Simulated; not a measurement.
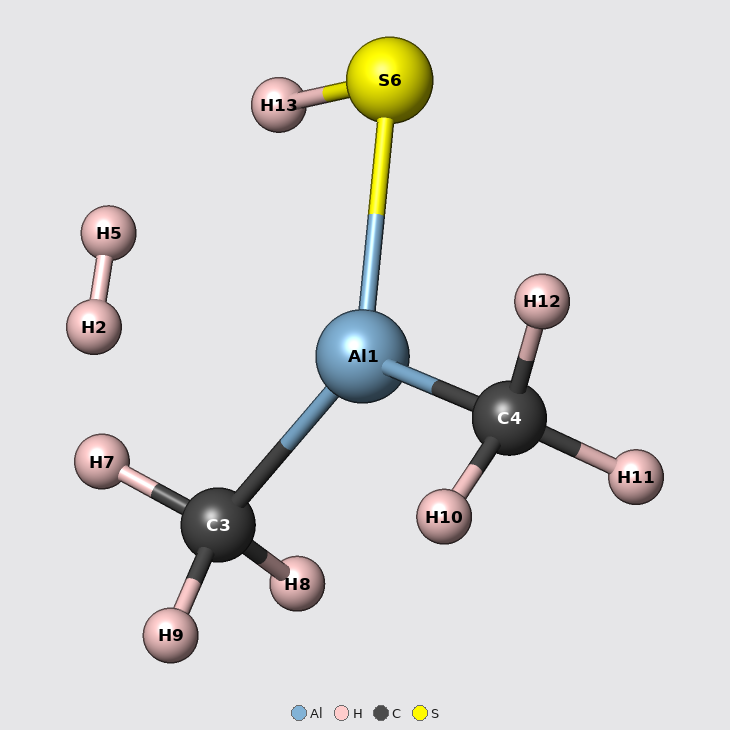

Sticks follow a distance rule. Harmonic vibrations computed with RKS PBE0-D4/def2-TZVP at a stationary point of the same level.

> How many imaginary frequencies does it have?

A minimum: no imaginary frequency, and the lowest mode lies at 62 cm⁻¹.

> How many vibrational modes are there, and where do they lie?

33 modes: 62, 65, 131, 151, 155, 163, 167, 190, 203, 281, 432, 515, 583, 594, 602, 647, 687, 734, 746, 1219, 1222, 1437, 1439, 1444, 1448, 2713, 3035, 3036, 3111, 3112, 3126, 3128, 4313 cm⁻¹.

Cost: the PBE0-D4/def2-TZVP vibrational analysis behind this (13 atoms in its input) took 2.6 min of wall time on 4 threads of Arm Neoverse V1. The host was shared, so the time is rough. The program was a development build.
